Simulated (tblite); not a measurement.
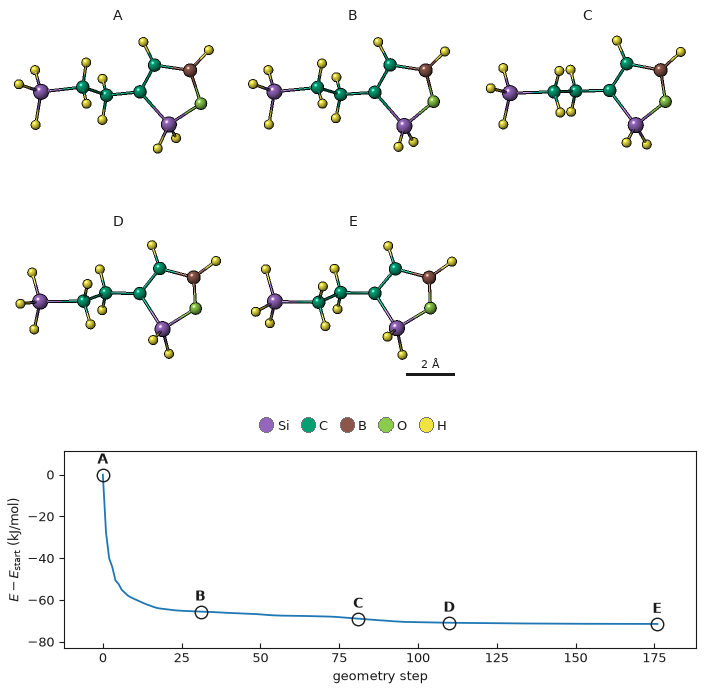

Frames of a relaxation of C$_{4}$H$_{11}$BOSi$_{2}$, marked on the history of the run. The picture is a ball-and-stick view, seen face on.

The calculation used GFN2-xTB geometry optimisation, gas phase in tblite 0.8.0. 

**Describe the path.**

After 176 geometry steps the energy has fallen by 71.5 kJ/mol. An H atom moves most after the best rigid fit: 1.17 Å. Largest moves by element: H 1.17 Å, C 0.58 Å, Si 0.57 Å, B 0.40 Å, O 0.24 Å. Near-neighbour distances that change, for instance: B–O 1.473 → 1.355 Å, O–Si 1.718 → 1.651 Å, C–Si 1.834 → 1.898 Å, C–Si 1.860 → 1.901 Å. Among the angles between lasting bonds that change: B–O–Si 102.6° → 115.2°, C–B–H 118.9° → 128.4°, C–Si–O 99.6° → 92.9°. Among other motions, torsion angles change about C–C by about 55°, B–O by about 20°. Cost: 1.5 s on 1 thread of Arm Neoverse V1, with other jobs on the host. From step 0 to 31: an H atom moves most (0.45 Å), energy −65.6 kJ/mol. From step 31 to 81: an H atom moves most (0.48 Å), energy −3.44 kJ/mol. From step 81 to 110: an H atom moves most (0.51 Å), energy −1.89 kJ/mol. From step 110 to 176: H atoms move most (0.38 Å), energy −0.57 kJ/mol.
